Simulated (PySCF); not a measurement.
Atomic calculation for La

- system: La, configuration 1s2 2s2 2p6 3s2 3p6 3d10 4s2 4p6 4d10 5s2 5p6 5d1 6s2, multiplicity 2.
- method: unrestricted PBE, ANO-RCC-VTZP, spin-free X2C-1e, Gaussian nucleus (PySCF)

## Input
```python
from pyscf import gto, scf, dft, mp, cc
import basis_set_exchange as bse
mol = gto.M(atom="La 0 0 0", charge=0, spin=1, symmetry="D2h",
            basis=gto.basis.parse(bse.get_basis("ANO-RCC-VTZP", elements=["La"], fmt="nwchem")),
            nucmod="G")
mf = dft.UKS(mol, xc="PBE").sfx2c1e()
mf.irrep_nelec = {'Ag': (10, 10), 'B1g': (3, 2), 'B2g': (2, 2), 'B3g': (2, 2), 'B1u': (4, 4), 'B2u': (4, 4), 'B3u': (4, 4)}
mf.kernel()
```

The script is an equivalent of what the driver set up; the driver started from orbitals of its own, so the log can be shorter than this script's would be, and it computed the properties (radii, ⟨L²⟩, response) afterwards. It held the occupations shell by shell, which the script's counts by irreducible representation don't always enforce.

Hardware: 1 CPU thread, shared host.

## Log (extracts)
```
damping factor = 0
level_shift factor = 0
DIIS = <class 'pyscf.scf.diis.CDIIS'>
diis_start_cycle = 1
diis_space = 10
diis_damp = 0
SCF conv_tol = 1e-09
SCF conv_tol_grad = None
number electrons alpha = 29  beta = 28
XC functionals = PBE
    J. P. Perdew, K. Burke, and M. Ernzerhof.,  Phys. Rev. Lett. 77, 3865 (1996)
    J. P. Perdew, K. Burke, and M. Ernzerhof.,  Phys. Rev. Lett. 78, 1396 (1997)
    J. P. Perdew, K. Burke, and M. Ernzerhof.,  Phys. Rev. Lett. 77, 3865 (1996)
    J. P. Perdew, K. Burke, and M. Ernzerhof.,  Phys. Rev. Lett. 78, 1396 (1997)
cycle= 1 E= -8491.74541587486  delta_E= -0.00473  |g|= 0.0963  |ddm|= 0.872
cycle= 2 E= -8491.7495148439  delta_E= -0.0041  |g|= 0.11  |ddm|= 0.813
cycle= 3 E= -8491.76023519455  delta_E= -0.0107  |g|= 0.0156  |ddm|= 0.368
cycle= 4 E= -8491.76135177326  delta_E= -0.00112  |g|= 0.0117  |ddm|= 0.168
cycle= 5 E= -8491.76163680028  delta_E= -0.000285  |g|= 0.00543  |ddm|= 0.0885
cycle= 6 E= -8491.76166048658  delta_E= -2.37e-05  |g|= 0.000704  |ddm|= 0.0114
cycle= 7 E= -8491.76166167358  delta_E= -1.19e-06  |g|= 0.000103  |ddm|= 0.00671
cycle= 8 E= -8491.76166168781  delta_E= -1.42e-08  |g|= 1.66e-05  |ddm|= 0.000518
cycle= 9 E= -8491.76166168816  delta_E= -3.53e-10  |g|= 2.22e-06  |ddm|= 9.81e-05
converged SCF energy = -8491.76166168816  <S^2> = 1.4316813  2S+1 = 2.5935931
```

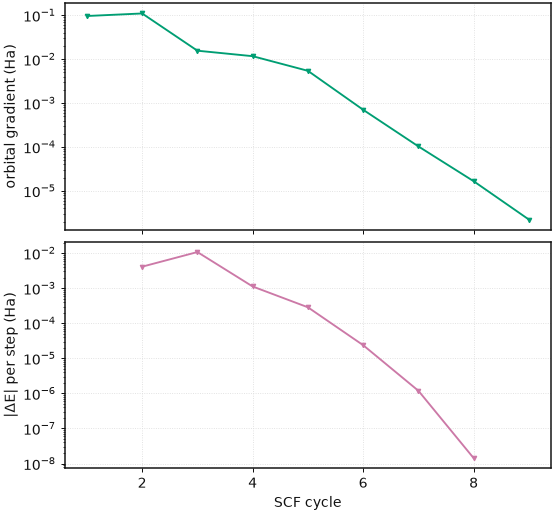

*Convergence: orbital gradient and change of the energy from step to step (the smallest changes aren't drawn) against the SCF cycle.*

The residual falls almost steadily, with no more than small rises or pauses. It goes from 0.096 to 2.2×10⁻⁶ in 9 steps.

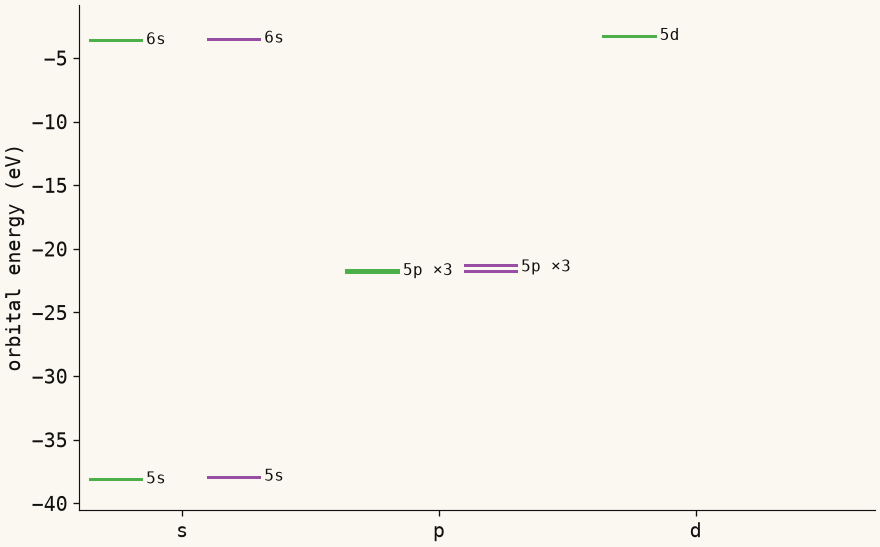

*Orbital energies of the mean field, from the top down to −38.1 eV, by angular momentum, α spin at the left of each column and β at the right; ×n counts the orbitals under one label.*

The highest filled orbital is 5d α at −3.26 eV, the lowest empty one d α at −2.65 eV.

## Results in brief

| quantity | value |
| --- | --- |
| outcome | converged |
| total energy | −8491.7617 hartree |
| ⟨S²⟩ | 1.432 |
| ⟨L²⟩ | 8.75 |
| SCF iterations | 9 |
| CPU time | 4.9 s (integrals apart) |

## Notes

⟨S²⟩ is 1.43 where a pure state of this multiplicity has 0.75, so the determinant is spin-contaminated. ⟨L²⟩ departs from that of the intended term, so the determinant mixes terms. Limits: populations left the configuration by 0.46 electrons.
